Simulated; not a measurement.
CmAs₂ (space group P-3m1, No. 164): coordinates from a relaxation at fixed volume with the program, DFT PBEsol, scalar-relativistic, plane waves, PAW; the starting structure was generated, so it need not be a known form of this composition.

```cif
data_structure
_symmetry_space_group_name_H-M 'P-3m1'
_symmetry_Int_Tables_number 164
_cell_length_a 4.3469
_cell_length_b 4.3469
_cell_length_c 7.1307
_cell_angle_alpha 90.000
_cell_angle_beta 90.000
_cell_angle_gamma 120.000
_cell_volume 116.69
loop_
_atom_site_label
_atom_site_type_symbol
_atom_site_symmetry_multiplicity
_atom_site_Wyckoff_symbol
_atom_site_fract_x
_atom_site_fract_y
_atom_site_fract_z
_atom_site_occupancy
Cm1 Cm 1 a 0.00000 0.00000 0.00000 1
As1 As 2 d 0.33333 0.66667 0.16733 1
```

Describe the stacking along c, with columns A (0, 0), B (1/3, 2/3), C (2/3, 1/3) of the hexagonal mesh.

Cm(A) – As(B) – As(C) (three layers in 7.13 Å).

As layers alone: BC, the hexagonal type.

Cm: one octahedral site, counted in one hexagonal cell. One of the two gaps between As layers is empty, 4.74 Å wide.

Polytype symbol 1T, the symbol of a layered MX2 polytype (number of slabs in the repeat and lattice).

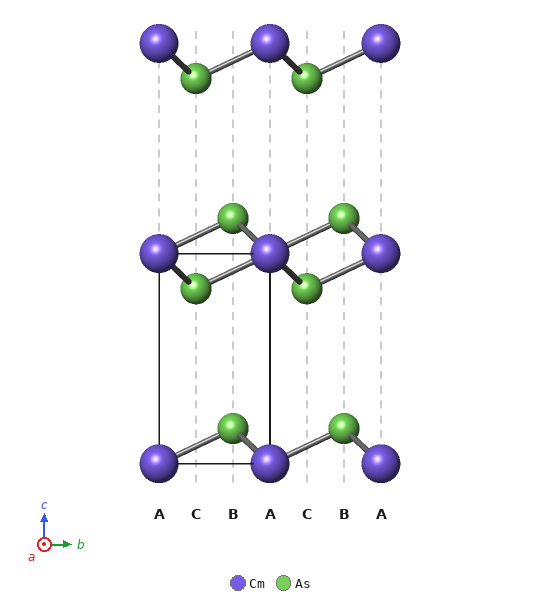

Projection along an edge of the hexagonal mesh, stacking direction c upwards. The dashed lines mark the three columns A (0, 0), B (1/3, 2/3) and C (2/3, 1/3). The sequence starts with the first layer at or above the cell's origin.

Timing: a run of the PBEsol fixed-volume relaxation behind this (3 atoms in its input) took 38 s (wall time) on 4 threads of Arm Neoverse N1. Command: `dft run input.yaml --threads 4 --pin off --max-ram 4096MiB --backend cpu --events-out ev --progress --plain --runs-dir out`. The host was shared, so the time is rough. The program was a development build.
